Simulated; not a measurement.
## Electronic structure of CH$_{5}$ClOSi (SMILES C[SiH](O)Cl) in real space

Input

```
crystal:
  periodic: [false, false, false]
  atoms:
    - {symbol: C, position_ang: [-0.641459, 0.901711, -0.409340]}
    - {symbol: Si, position_ang: [0.027384, -0.687839, 0.266065]}
    - {symbol: O, position_ang: [1.352546, -0.484889, 1.204595]}
    - {symbol: Cl, position_ang: [0.486826, -1.901393, -1.340958]}
    - {symbol: H, position_ang: [-1.541036, 0.716423, -1.000898]}
    - {symbol: H, position_ang: [-0.897052, 1.581224, 0.407780]}
    - {symbol: H, position_ang: [0.090576, 1.394225, -1.054070]}
    - {symbol: H, position_ang: [-0.945308, -1.408080, 1.111939]}
    - {symbol: H, position_ang: [2.156123, -0.157683, 0.797685]}
basis:
  gaussian: {orbitals: def2-TZVPP}
hamiltonian: {xc: pbe0, dispersion: d4}
output: {orbitals: {seedname: orbitals}}
```

Command:

```sh
dft run in.yaml --threads 2 --pin off --events-out ev --progress --plain --max-ram 32768MiB --backend cpu
```

Geometry: PBE0-D4/def2-TZVP.

Level of theory: RKS PBE0-D4/def2-TZVPP.

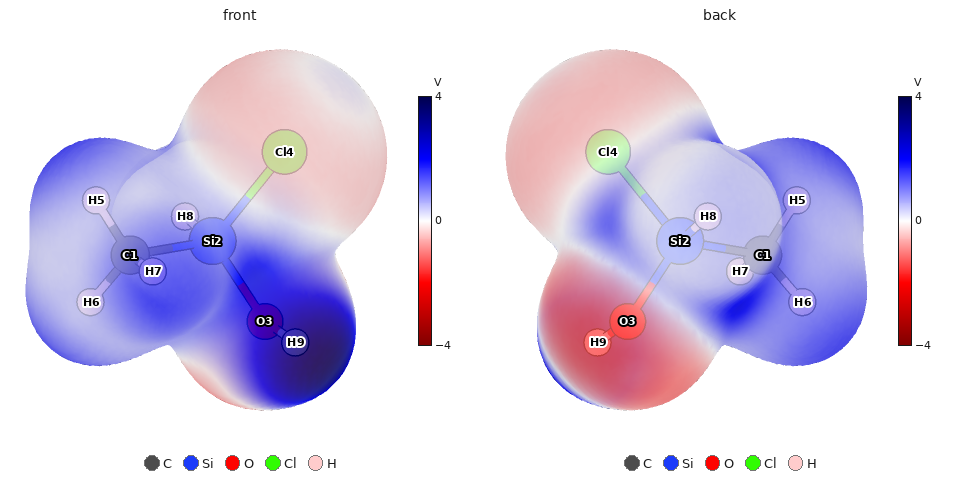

Figure 1. The electrostatic potential painted on the density surface at 0.004 e/bohr³, seen from the front and from behind; the colour scale runs from red (negative) to blue (positive).

Q: Describe the electrostatic potential map.

A: The most negative region (about −1.3 V) lies over O3, the most positive (about +3.7 V) over H9. Cl4 shows a σ-hole: about +0.1 V at the tip opposite its bond, against about −0.4 V on its flanks. O3 is a likely acceptor of a hydrogen bond.

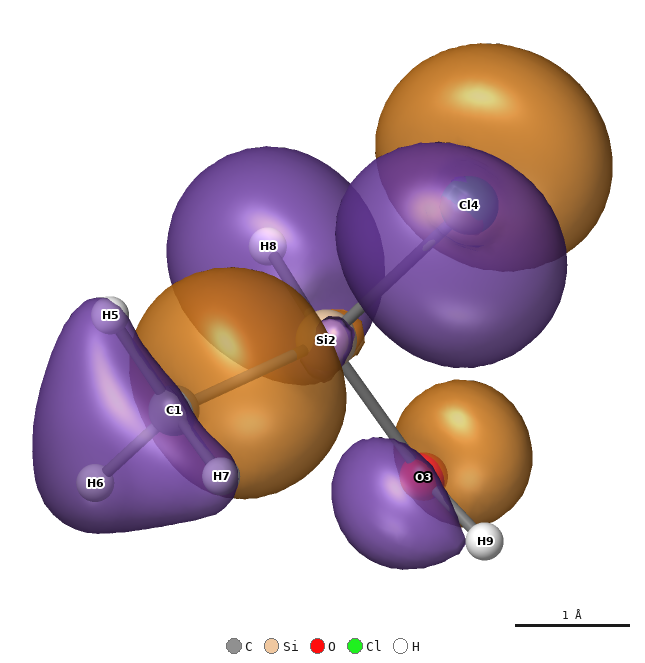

Figure 2. The HOMO at ±0.1 Å⁻³ᐟ² (orange and purple are the two phases), seen at a tilt.

Q: Where does this orbital lie, and at what energy?

A: Its weight (Hirshfeld) is mainly on Cl4 (about 40 %), C1 (about 20 %), Si2 (about 15 %), H8 (about 10 %) and O3 (about 10 %). Its energy is −8.62 eV.

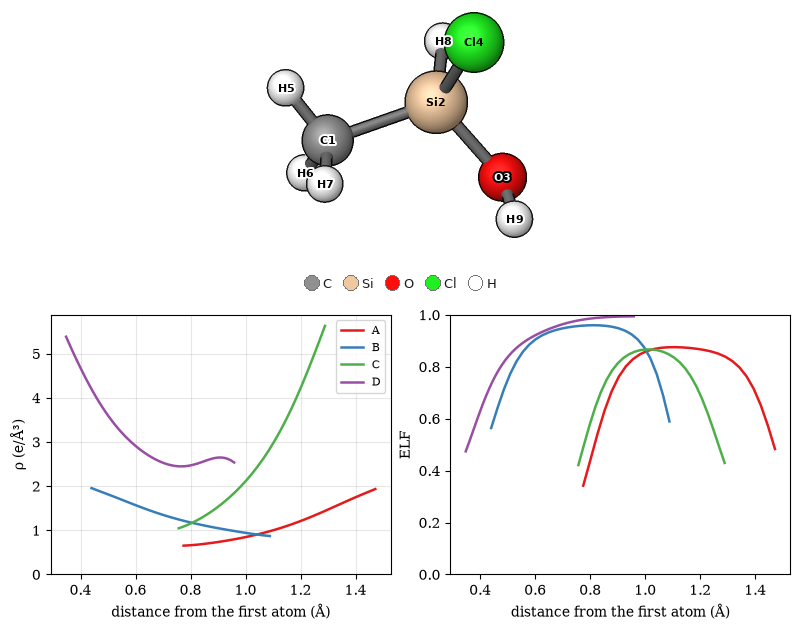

Figure 3. Total electron density and ELF along straight lines between neighbouring atoms. The curves leave out the atomic cores. The structure is drawn too.

Q: Which curve belongs to which contact (C–Si, O–H, Si–Cl and Si–O)? The first atom named is at distance zero.

A: Curve A: Si–Cl (2.07 Å): the density is about 0.89 e/Å³ at the midpoint; the ELF peaks at about 0.90 between the atoms: a shared but strongly polarised pair. Curve B: C–Si (1.85 Å): the density is about 1 e/Å³ at the midpoint; the ELF peaks at about 0.95 between the atoms; localised, covalent bonding. Curve C: Si–O (1.64 Å): ρ is about 1.2 e/Å³ halfway; the ELF peaks at about 0.85 between the atoms: a shared but strongly polarised pair. Curve D: O–H (0.96 Å): ρ at the midpoint is about 3.8 e/Å³; the ELF climbs to about 1 towards the hydrogen, as it does in any bond to H: a covalent bond by its length.

Run time: a run of the PBE0-D4/def2-TZVPP single point behind this (9 atoms in its input) took 4.2 s of wall time on 2 threads (processor not recorded). The program was a development build.
